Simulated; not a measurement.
# The band structure of PtS₂

A single layer of PtS₂ with a hexagonal cell, 2.4 Å from its lowest to its highest nuclei, with a = 3.538 Å in the plane. The plot shows bands computed with PBEsol and spin–orbit coupling (a plane-wave cutoff of 420 eV and 12 × 12 × 1 k-points). Dots are the computed points. Zero is the top of the valence band.

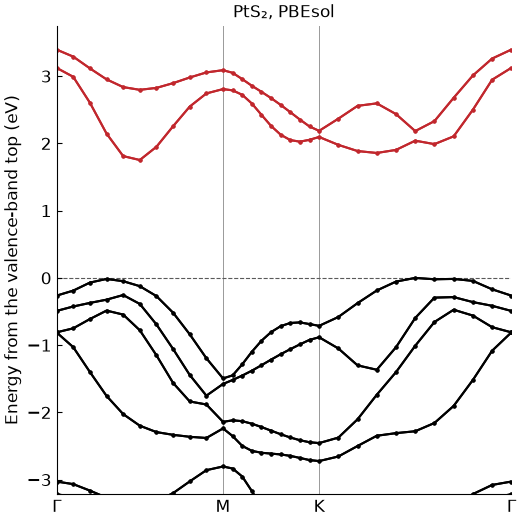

## Exercises

1. Where on the path does the valence band peak?
2. Where is the bottom of the conduction band?
3. Is the gap on this path direct, and how large is it?

## Answers

1. Between Γ and K (about 50 % of the way from Γ).
2. Between Γ and M (about 50 % of the way from Γ).
3. Indirect, 1.75 eV; the smallest vertical gap is 1.86 eV.

Gaps from PBEsol tend to fall short of measured ones, often by a third or more.

Measured cost: 10 s on 12 threads of Intel Xeon 6975P-C (Granite Rapids), shared host (SCF and bands, PBEsol, spin-orbit, PtS2, 3 atoms, k-mesh 12×12×1, cutoff 420 eV).
